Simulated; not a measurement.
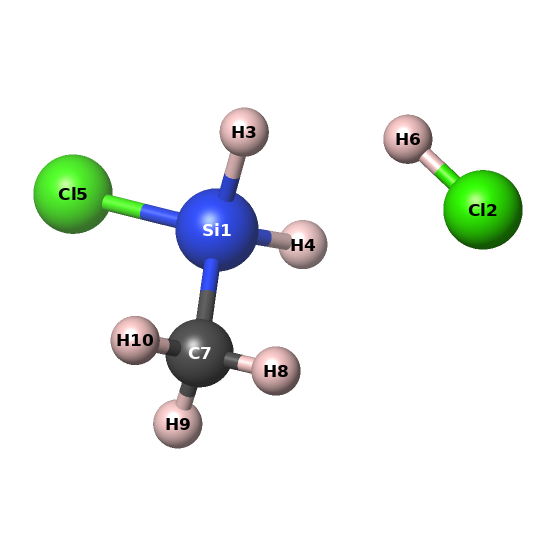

The atoms are numbered. Computed geometry: PBE0-D4/def2-TZVP optimisation.

Estimate the angles H3–Si1–Cl5, H3–Si1–C7, H4–Si1–Cl5, H4–Si1–C7, Cl5–Si1–C7, Si1–C7–H8, Si1–C7–H9, Si1–C7–H10.

```tsv
angle	degrees
H3–Si1–Cl5	106.4
H3–Si1–C7	111.3
H4–Si1–Cl5	107.5
H4–Si1–C7	112.4
Cl5–Si1–C7	110.2
Si1–C7–H8	109.7
Si1–C7–H9	110.6
Si1–C7–H10	110.8
```

Timing: a run of the PBE0-D4/def2-TZVP calculation behind this (10 atoms in its input) needed 3.5 min of wall time on 4 threads of Arm Neoverse V1. The host was shared, and the program was a development build.
